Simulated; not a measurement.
# TiSi$_{16}$: nudged elastic band (part 1 of 2)

The run: nudged elastic band of TiSi$_{16}$ (defect cell, 17 atoms in the cell). Method and program: DFT PBE, scalar-relativistic, plane waves, PAW, PAW set soft_1, no spin polarisation.

One setting was made poor on purpose. It belongs to a series of runs on one base structure; here: band between the two ends. Figures and captions count atoms from 1; the log counts them from 0 in places.

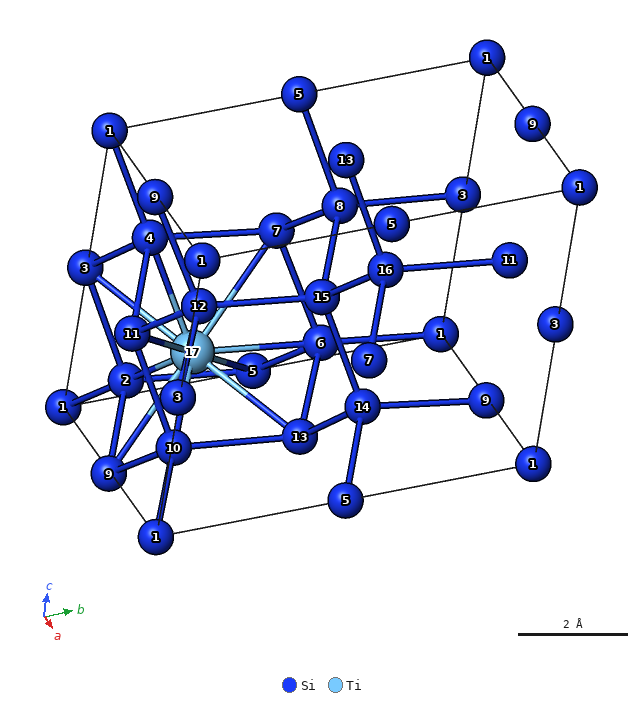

**Figure 1.** The input geometry (ball-and-stick view of the cell of the calculation, seen slightly off an axis; atoms are numbered from 1 in the order of the input). An atom can appear more than once, as a periodic image.

**Key numbers**

```tsv
quantity	value
outcome	converged
barrier, forward	1.729 eV
barrier, backward	1.729 eV
electrons treated	76
hardware	1 thread of Arm Neoverse V1, 24 GiB of memory available, shared host
wall time	12 min
peak memory	0.79 GiB
```

**Notes**

A deliberately poor setting: long steps. The k-point mesh is coarse for a cell of this size, so the results may not be converged. The order of the saddle point was not checked.

**Input**
```yaml
crystal:
  lattice:
    - [0.0, 5.43, 5.43]
    - [5.43, 0.0, 5.43]
    - [5.43, 5.43, 0.0]
  atoms:
    - { symbol: Si, position: [0.0006238, -0.00179894, 0.00042873] }
    - { symbol: Si, position: [0.12069004, 0.11987263, 0.12150095] }
    - { symbol: Si, position: [-0.00354342, -0.0041489, 0.50385414] }
    - { symbol: Si, position: [0.12090265, 0.12007948, 0.6377695] }
    - { symbol: Si, position: [-0.00356422, 0.50199713, -0.0024905] }
    - { symbol: Si, position: [0.12091921, 0.63565708, 0.12194181] }
    - { symbol: Si, position: [-0.00351653, 0.50221774, 0.50429953] }
    - { symbol: Si, position: [0.12910722, 0.62264511, 0.6243417] }
    - { symbol: Si, position: [0.50329547, -0.00429041, -0.00259818] }
    - { symbol: Si, position: [0.63775628, 0.11964891, 0.12153337] }
    - { symbol: Si, position: [0.50352108, -0.00425045, 0.50384202] }
    - { symbol: Si, position: [0.62331923, 0.12873235, 0.62420073] }
    - { symbol: Si, position: [0.50363269, 0.5018319, -0.00245001] }
    - { symbol: Si, position: [0.62337603, 0.6225332, 0.13022923] }
    - { symbol: Si, position: [0.49965836, 0.4993751, 0.50081091] }
    - { symbol: Si, position: [0.62344149, 0.62258261, 0.62436915] }
    - { symbol: Ti, position: [0.25024631, 0.24864557, 0.25058804] }
basis:
  ecutwfc: 420.0
kpoints:
  mp_grid: { grid: [2, 2, 2] }
hamiltonian:
  xc: pbe
  pseudopotentials: { kind: paw, paw: { folder: soft_1 } }
scf:
  occupations: { method: gaussian, width: 0.05 }
  lower_state_search: "off"
  max_iter: 96
neb:
  images: 3
  f_tol: 0.05
  max_iterations: 50
  order_check: false
  max_displacement: 0.5
  optimiser: fire
  final_atoms:
    - { symbol: Si, position: [0.00168705, -0.00446237, 0.00139073] }
    - { symbol: Si, position: [0.12183534, 0.1282863, 0.12165232] }
    - { symbol: Si, position: [-0.0121493, 0.00407829, 0.50403845] }
    - { symbol: Si, position: [0.12183351, 0.12828499, 0.62823288] }
    - { symbol: Si, position: [0.00169658, 0.50144079, 0.00139988] }
    - { symbol: Si, position: [0.12532545, 0.62493918, 0.12487288] }
    - { symbol: Si, position: [0.00169549, 0.50143933, 0.4954729] }
    - { symbol: Si, position: [0.12184796, 0.62167875, 0.62824073] }
    - { symbol: Si, position: [0.50426865, 0.00404654, -0.01232572] }
    - { symbol: Si, position: [0.62855155, 0.12823994, 0.12160517] }
    - { symbol: Si, position: [0.50426673, 0.0040453, 0.50401445] }
    - { symbol: Si, position: [0.62510361, 0.1249647, 0.62496551] }
    - { symbol: Si, position: [0.49591693, 0.50138998, 0.0013498] }
    - { symbol: Si, position: [0.62856027, 0.62163255, 0.12161878] }
    - { symbol: Si, position: [0.5042823, 0.487682, 0.50402045] }
    - { symbol: Si, position: [0.62855934, 0.62163034, 0.62819561] }
    - { symbol: Ti, position: [0.37517403, -0.12504211, 0.37493564] }
```

Launched with:
```bash
dft run input.yaml --threads 1 --pin off --max-ram 3072MiB --backend cpu --events-out ev --progress --plain --runs-dir out
```

**The program's output**
```
Warning: neb: disabling space-group detection — the band's intermediate images generally break the endpoint symmetry, so no spatial operation reduces the k-mesh or symmetrises the density, except that a semilocal band can use its path's symmetry ahead of convergence; time reversal is kept, so that k and −k are solved as one point where they differ and the mesh holds both, and exact exchange and, on two spinor components, a DFT+U term hold to it where the run has them: on two components no moment then forms, and a state that bears one, which a typed moment (crystal.atoms[].spin; refused beside efield: under a hybrid functional) reaches, can lie lower, under hf by electronvolts; crystal.symmetry.detect: false (a key that needs symmetry detection or time reversal refuses this as the deck is read) with time_reversal: false beside it drops time reversal too
Engine: dft, aarch64-unknown-linux-gnu
Pseudopotentials: kind: paw
Pseudopotential: Si, paw, valence charge 4, recommended cutoff 420 eV (normal), [file]
Pseudopotential: Ti, paw, valence charge 12, recommended cutoff 420 eV (normal), [file]
Functional definition: PBE
  parameter kappa = 0.804
  parameter beta = 0.06672455060314922
  exchange = pbe_x(kappa = kappa, mu = beta*pi^2/3)
  correlation = pbe_c(beta = beta)
NEB image 0
Crystal: 17 atoms, lattice volume = 320.206 Å³
Basis set: ecut = 420 eV, 6231 PW (Γ), exchange–correlation on 108×108×108 points (8 copies of the dense FFT grid, shifted against one another)
Bands: 55, of which v1, the nominal top of the filled ones, is band 38 counted from 1 (37 counted from 0)
Symmetry: 1 space group operations
k-points: 8
Non-local potential: Si, projectors of the file, l = 0: 2, l = 1: 2, l = 2: 1
Non-local potential: Ti, projectors of the file, l = 0: 3, l = 1: 2, l = 2: 3, l = 3: 1
PAW form: soft (Blöchl's): semilocal exchange-correlation on the pseudo side does not see the compensation charge
PAW one-centre angular grid: Si, 110 points (default); XC on 64 Gauss nodes
PAW one-centre angular grid: Ti, 590 points (default); XC on 64 Gauss nodes
Initial density: superposition of atomic densities (chi_scale 0.1, normalization cell, long waves kept (reshape's long-wave potential 0.02 eV rms))
Initial wavefunctions: pseudopotential atomic-orbital guess
Functional: x = pbe(κ = 0.804, μ = 0.2195149727645171), c = pbe(β = 0.06672455060314922)
SCF iter   1: F=—  HF=-12676.395790 eV  |F-HF|=—  |Δ(HF+E_count)|=         —  Δρ=9.19e-2  dr2=7.15e1  ethr=3.10e-3  ⟨swp⟩=8.2  Hψ=2352  notcnv=0  defer=34
preconditioner: auto → Kerker (q_TF=auto, 2.147 Å⁻¹)  [metal: Δε(μ)=0.002 eV  Ē_g=7.554 eV  σ=0.050 eV  W_gap=0.03  n_scr=58 (ndim 8)  ℏωp=17.1 eV  f_vac=0.000  D(μ)=36.50/eV (n_scr^D=530)]
SCF iter   2: F=—  HF=-12672.227159 eV  |F-HF|=—  |Δ(HF+E_count)|=    4.17e0  Δρ=4.45e-2  dr2=1.84e1  ethr=3.10e-3  ⟨swp⟩=3.8  Hψ=827  notcnv=0  defer=67
SCF iter   3: F=—  HF=-12670.248759 eV  |F-HF|=—  |Δ(HF+E_count)|=    1.98e0  Δρ=8.07e-3  dr2=4.99e-1  ethr=3.10e-3  ⟨swp⟩=3.5  Hψ=739  notcnv=0  defer=67
SCF iter   4: F=—  HF=-12670.217281 eV  |F-HF|=—  |Δ(HF+E_count)|=   3.15e-2  Δρ=2.65e-3  dr2=4.39e-2  ethr=6.57e-4  ⟨swp⟩=2.6  Hψ=582  notcnv=0  defer=69
SCF iter   5: F=—  HF=-12670.225259 eV  |F-HF|=—  |Δ(HF+E_count)|=   7.98e-3  Δρ=5.81e-4  dr2=1.92e-3  ethr=5.77e-5  ⟨swp⟩=2.0  Hψ=574  notcnv=0  defer=69
SCF iter   6: F=—  HF=-12670.225969 eV  |F-HF|=—  |Δ(HF+E_count)|=   7.10e-4  Δρ=2.26e-4  dr2=2.18e-4  ethr=2.53e-6  ⟨swp⟩=2.1  Hψ=585  notcnv=0  defer=69
SCF iter   7: F=—  HF=-12670.225987 eV  |F-HF|=—  |Δ(HF+E_count)|=   1.81e-5  Δρ=9.61e-5  dr2=3.54e-5  ethr=2.87e-7  ⟨swp⟩=2.2  Hψ=682  notcnv=0  defer=69
SCF iter   8: F=—  HF=-12670.225915 eV  |F-HF|=—  |Δ(HF+E_count)|=   7.17e-5  Δρ=2.53e-5  dr2=3.94e-6  ethr=4.66e-8  ⟨swp⟩=2.0  Hψ=713  notcnv=0  defer=69
SCF iter   9: F=—  HF=-12670.225917 eV  |F-HF|=—  |Δ(HF+E_count)|=   1.68e-6  Δρ=5.06e-6  dr2=1.58e-7  ethr=5.19e-9  ⟨swp⟩=2.0  Hψ=639  notcnv=0  defer=69
SCF iter  10: F=-12670.225917 eV  HF=-12670.225917 eV  |F-HF|=8.37e-10  |Δ(HF+E_count)|=   8.62e-8  Δρ=1.62e-6  dr2=1.48e-8  ethr=1.32e-10  ⟨swp⟩=4.8  Hψ=1378  notcnv=0
SCF 1 converged in 10 iterations: F = -12670.225917 eV  dr2 = 1.48e-8
  greatest PAW one-centre occupation: 0.999 electrons in one spin orbital (limit 2), on the Ti atom at site 16 (counted from 0), in its partial waves of l = 0
NSCF: frozen V_eff on 8 k-points
NEB image 4
SCF iter   1: F=—  HF=-12676.396795 eV  |F-HF|=—  |Δ(HF+E_count)|=         —  Δρ=9.19e-2  dr2=7.15e1  ethr=3.10e-3  ⟨swp⟩=8.5  Hψ=2366  notcnv=0  defer=26
preconditioner: auto → Kerker (q_TF=auto, 2.147 Å⁻¹)  [metal: Δε(μ)=0.024 eV  Ē_g=7.559 eV  σ=0.050 eV  W_gap=0.26  n_scr=58 (ndim 8)  ℏωp=17.1 eV  f_vac=0.000  D(μ)=36.64/eV (n_scr^D=530)]
SCF iter   2: F=—  HF=-12672.229118 eV  |F-HF|=—  |Δ(HF+E_count)|=    4.17e0  Δρ=4.45e-2  dr2=1.84e1  ethr=3.10e-3  ⟨swp⟩=3.9  Hψ=851  notcnv=0  defer=67
SCF iter   3: F=—  HF=-12670.248916 eV  |F-HF|=—  |Δ(HF+E_count)|=    1.98e0  Δρ=8.02e-3  dr2=4.92e-1  ethr=3.10e-3  ⟨swp⟩=3.5  Hψ=738  notcnv=0  defer=67
SCF iter   4: F=—  HF=-12670.217472 eV  |F-HF|=—  |Δ(HF+E_count)|=   3.14e-2  Δρ=2.65e-3  dr2=4.41e-2  ethr=6.48e-4  ⟨swp⟩=2.8  Hψ=586  notcnv=0  defer=69
SCF iter   5: F=—  HF=-12670.225306 eV  |F-HF|=—  |Δ(HF+E_count)|=   7.83e-3  Δρ=5.44e-4  dr2=1.84e-3  ethr=5.81e-5  ⟨swp⟩=2.0  Hψ=574  notcnv=0  defer=69
SCF iter   6: F=—  HF=-12670.226000 eV  |F-HF|=—  |Δ(HF+E_count)|=   6.94e-4  Δρ=1.71e-4  dr2=1.69e-4  ethr=2.41e-6  ⟨swp⟩=2.2  Hψ=576  notcnv=0  defer=69
SCF iter   7: F=—  HF=-12670.226035 eV  |F-HF|=—  |Δ(HF+E_count)|=   3.45e-5  Δρ=6.02e-5  dr2=1.74e-5  ethr=2.23e-7  ⟨swp⟩=2.0  Hψ=593  notcnv=0  defer=69
SCF iter   8: F=—  HF=-12670.225924 eV  |F-HF|=—  |Δ(HF+E_count)|=   1.10e-4  Δρ=2.61e-5  dr2=2.51e-6  ethr=2.29e-8  ⟨swp⟩=2.0  Hψ=706  notcnv=0  defer=69
SCF iter   9: F=—  HF=-12670.225925 eV  |F-HF|=—  |Δ(HF+E_count)|=   6.76e-7  Δρ=5.18e-6  dr2=1.46e-7  ethr=3.30e-9  ⟨swp⟩=2.0  Hψ=682  notcnv=0  defer=69
SCF iter  10: F=-12670.225925 eV  HF=-12670.225925 eV  |F-HF|=6.18e-11  |Δ(HF+E_count)|=   7.88e-8  Δρ=1.21e-6  dr2=1.10e-8  ethr=1.32e-10  ⟨swp⟩=4.6  Hψ=1377  notcnv=0
SCF 2 converged in 10 iterations: F = -12670.225925 eV  dr2 = 1.10e-8
NSCF: frozen V_eff on 8 k-points
NEB end point (image 0): max|allowed force component| = 4.821e-3 eV/Å (the criterion of neb.relax_end_points is 1.000e-2)
NEB end point (image 4): max|allowed force component| = 3.323e-3 eV/Å (the criterion of neb.relax_end_points is 1.000e-2)
NEB image 1
SCF iter   1: F=—  HF=-12676.373393 eV  |F-HF|=—  |Δ(HF+E_count)|=         —  Δρ=1.03e-1  dr2=9.04e1  ethr=3.10e-3  ⟨swp⟩=7.2  Hψ=2223  notcnv=0  defer=29
preconditioner: auto → Kerker (q_TF=auto, 2.147 Å⁻¹)  [metal: Δε(μ)=0.003 eV  Ē_g=7.549 eV  σ=0.050 eV  W_gap=0.04  n_scr=58 (ndim 8)  ℏωp=17.1 eV  f_vac=0.000  D(μ)=13.32/eV (n_scr^D=112)]
SCF iter   2: F=—  HF=-12670.916840 eV  |F-HF|=—  |Δ(HF+E_count)|=    5.46e0  Δρ=4.82e-2  dr2=2.25e1  ethr=3.10e-3  ⟨swp⟩=4.2  Hψ=956  notcnv=0  defer=74
SCF iter   3: F=—  HF=-12668.745947 eV  |F-HF|=—  |Δ(HF+E_count)|=    2.17e0  Δρ=7.84e-3  dr2=4.43e-1  ethr=3.10e-3  ⟨swp⟩=3.5  Hψ=916  notcnv=0  defer=83
[...]
  greatest PAW one-centre occupation: 0.998 electrons in one spin orbital (limit 2), on the Ti atom at site 16 (counted from 0), in its partial waves of l = 0
NEB image 2
preconditioner: auto → Resta (q_TF=auto, 2.147 Å⁻¹)  ε∞=6.2  [insulator: Δε(μ)=0.129 eV  Ē_g=7.532 eV  σ=0.050 eV  W_gap=0.93  n_scr=58 (ndim 8)  ℏωp=17.1 eV  f_vac=0.000  D(μ)=2.18/eV (n_scr^D=8)  ε∞_Penn≈6.2]
NEB image 3
preconditioner: auto → Resta (q_TF=auto, 2.147 Å⁻¹)  ε∞=6.1  [insulator: Δε(μ)=0.221 eV  Ē_g=7.545 eV  σ=0.050 eV  W_gap=0.51  n_scr=58 (ndim 8)  ℏωp=17.1 eV  f_vac=0.000  D(μ)=13.40/eV (n_scr^D=112)  ε∞_Penn≈6.1]
preconditioner: auto → Kerker (q_TF=auto, 2.147 Å⁻¹)  [metal: Δε(μ)=0.013 eV  Ē_g=7.527 eV  σ=0.050 eV  W_gap=0.14  n_scr=58 (ndim 8)  ℏωp=17.1 eV  f_vac=0.000  D(μ)=22.46/eV (n_scr^D=258)]
NEB iter   1: max|band force component| = 1.984e0 eV/Å  barrier→ = 2.4968 eV  barrier← = 2.4968 eV  Δτ_max = 0.0294 Å  (49 SCF iters)
NEB image 1
Initial density: handed on by an earlier stage of this run
Initial wavefunctions: those handed on with the density
preconditioner: auto → Resta (q_TF=auto, 2.147 Å⁻¹)  ε∞=6.2  [insulator: Δε(μ)=0.087 eV  Ē_g=7.524 eV  σ=0.050 eV  W_gap=0.78  n_scr=58 (ndim 8)  ℏωp=17.1 eV  f_vac=0.000  D(μ)=8.43/eV (n_scr^D=58)  ε∞_Penn≈6.2]
NEB image 2
preconditioner: auto → Resta (q_TF=auto, 2.147 Å⁻¹)  ε∞=6.2  [insulator: Δε(μ)=0.123 eV  Ē_g=7.520 eV  σ=0.050 eV  W_gap=0.92  n_scr=58 (ndim 8)  ℏωp=17.1 eV  f_vac=0.000  D(μ)=4.61/eV (n_scr^D=14)  ε∞_Penn≈6.2]
NEB image 3
preconditioner: auto → Resta (q_TF=auto, 2.147 Å⁻¹)  ε∞=6.2  [insulator: Δε(μ)=0.088 eV  Ē_g=7.525 eV  σ=0.050 eV  W_gap=0.79  n_scr=58 (ndim 8)  ℏωp=17.1 eV  f_vac=0.000  D(μ)=8.33/eV (n_scr^D=58)  ε∞_Penn≈6.2]
NEB iter   2: max|band force component| = 1.321e0 eV/Å  barrier→ = 2.1841 eV  barrier← = 2.1841 eV  Δτ_max = 0.0485 Å  (19 SCF iters)
[... from here on the SCF iterations and repeated set-up lines of each step are left out, up to the last step ...]
NEB image 1
NEB image 2
NEB image 3
NEB iter   3: max|band force component| = 4.161e-1 eV/Å  barrier→ = 1.9354 eV  barrier← = 1.9354 eV  CI = image 2  Δτ_max = 0.0497 Å  (21 SCF iters)
NEB image 1
NEB image 2
NEB image 3
NEB iter   4: max|band force component| = 6.949e-1 eV/Å  barrier→ = 1.9618 eV  barrier← = 1.9619 eV  CI = image 2  Δτ_max = 0.0043 Å  (23 SCF iters)
NEB image 1
NEB image 2
NEB image 3
NEB iter   5: max|band force component| = 6.396e-1 eV/Å  barrier→ = 1.9435 eV  barrier← = 1.9435 eV  CI = image 2  Δτ_max = 0.0083 Å  (18 SCF iters)
NEB image 1
NEB image 2
NEB image 3
NEB iter   6: max|band force component| = 5.345e-1 eV/Å  barrier→ = 1.9133 eV  barrier← = 1.9133 eV  CI = image 2  Δτ_max = 0.0117 Å  (18 SCF iters)
NEB image 1
NEB image 2
NEB image 3
NEB iter   7: max|band force component| = 3.914e-1 eV/Å  barrier→ = 1.8818 eV  barrier← = 1.8818 eV  CI = image 2  Δτ_max = 0.0141 Å  (18 SCF iters)
NEB image 1
NEB image 2
NEB image 3
NEB iter   8: max|band force component| = 2.301e-1 eV/Å  barrier→ = 1.8592 eV  barrier← = 1.8592 eV  CI = image 2  Δτ_max = 0.0154 Å  (18 SCF iters)
NEB image 1
NEB image 2
NEB image 3
NEB iter   9: max|band force component| = 2.638e-1 eV/Å  barrier→ = 1.8508 eV  barrier← = 1.8508 eV  CI = image 2  Δτ_max = 0.0148 Å  (18 SCF iters)
NEB image 1
NEB image 2
NEB image 3
NEB iter  10: max|band force component| = 2.767e-1 eV/Å  barrier→ = 1.8536 eV  barrier← = 1.8536 eV  CI = image 2  Δτ_max = 0.0004 Å  (18 SCF iters)
NEB image 1
NEB image 2
NEB image 3
NEB iter  11: max|band force component| = 2.733e-1 eV/Å  barrier→ = 1.8530 eV  barrier← = 1.8530 eV  CI = image 2  Δτ_max = 0.0009 Å  (18 SCF iters)
NEB image 1
NEB image 2
NEB image 3
NEB iter  12: max|band force component| = 2.665e-1 eV/Å  barrier→ = 1.8516 eV  barrier← = 1.8516 eV  CI = image 2  Δτ_max = 0.0013 Å  (18 SCF iters)
NEB image 1
NEB image 2
NEB image 3
NEB iter  13: max|band force component| = 2.567e-1 eV/Å  barrier→ = 1.8498 eV  barrier← = 1.8498 eV  CI = image 2  Δτ_max = 0.0017 Å  (18 SCF iters)
NEB image 1
NEB image 2
NEB image 3
NEB iter  14: max|band force component| = 2.442e-1 eV/Å  barrier→ = 1.8475 eV  barrier← = 1.8475 eV  CI = image 2  Δτ_max = 0.0021 Å  (18 SCF iters)
NEB image 1
NEB image 2
NEB image 3
NEB iter  15: max|band force component| = 2.293e-1 eV/Å  barrier→ = 1.8449 eV  barrier← = 1.8450 eV  CI = image 2  Δτ_max = 0.0024 Å  (18 SCF iters)
NEB image 1
NEB image 2
NEB image 3
NEB iter  16: max|band force component| = 2.126e-1 eV/Å  barrier→ = 1.8423 eV  barrier← = 1.8423 eV  CI = image 2  Δτ_max = 0.0031 Å  (18 SCF iters)
NEB image 1
NEB image 2
NEB image 3
NEB iter  17: max|band force component| = 1.928e-1 eV/Å  barrier→ = 1.8393 eV  barrier← = 1.8393 eV  CI = image 2  Δτ_max = 0.0039 Å  (18 SCF iters)
NEB image 1
NEB image 2
NEB image 3
NEB iter  18: max|band force component| = 1.702e-1 eV/Å  barrier→ = 1.8363 eV  barrier← = 1.8363 eV  CI = image 2  Δτ_max = 0.0047 Å  (18 SCF iters)
NEB image 1
NEB image 2
NEB image 3
NEB iter  19: max|band force component| = 1.638e-1 eV/Å  barrier→ = 1.8333 eV  barrier← = 1.8333 eV  CI = image 2  Δτ_max = 0.0056 Å  (18 SCF iters)
NEB image 1
NEB image 2
NEB image 3
NEB iter  20: max|band force component| = 1.979e-1 eV/Å  barrier→ = 1.8304 eV  barrier← = 1.8304 eV  CI = image 2  Δτ_max = 0.0065 Å  (18 SCF iters)
NEB image 1
NEB image 2
NEB image 3
NEB iter  21: max|band force component| = 2.229e-1 eV/Å  barrier→ = 1.8274 eV  barrier← = 1.8274 eV  CI = image 2  Δτ_max = 0.0073 Å  (18 SCF iters)
NEB image 1
NEB image 2
NEB image 3
NEB iter  22: max|band force component| = 2.327e-1 eV/Å  barrier→ = 1.8238 eV  barrier← = 1.8238 eV  CI = image 2  Δτ_max = 0.0081 Å  (18 SCF iters)
NEB image 1
NEB image 2
NEB image 3
NEB iter  23: max|band force component| = 2.220e-1 eV/Å  barrier→ = 1.8189 eV  barrier← = 1.8189 eV  CI = image 2  Δτ_max = 0.0104 Å  (18 SCF iters)
NEB image 1
NEB image 2
NEB image 3
NEB iter  24: max|band force component| = 1.868e-1 eV/Å  barrier→ = 1.8122 eV  barrier← = 1.8122 eV  CI = image 2  Δτ_max = 0.0132 Å  (18 SCF iters)
NEB image 1
NEB image 2
NEB image 3
NEB iter  25: max|band force component| = 1.308e-1 eV/Å  barrier→ = 1.8038 eV  barrier← = 1.8039 eV  CI = image 2  Δτ_max = 0.0156 Å  (18 SCF iters)
NEB image 1
NEB image 2
NEB image 3
NEB iter  26: max|band force component| = 8.940e-2 eV/Å  barrier→ = 1.7947 eV  barrier← = 1.7947 eV  CI = image 2  Δτ_max = 0.0170 Å  (18 SCF iters)
NEB image 1
NEB image 2
NEB image 3
NEB iter  27: max|band force component| = 1.122e-1 eV/Å  barrier→ = 1.7856 eV  barrier← = 1.7856 eV  CI = image 2  Δτ_max = 0.0166 Å  (18 SCF iters)
NEB image 1
NEB image 2
NEB image 3
NEB iter  28: max|band force component| = 1.231e-1 eV/Å  barrier→ = 1.7763 eV  barrier← = 1.7764 eV  CI = image 2  Δτ_max = 0.0169 Å  (18 SCF iters)
```
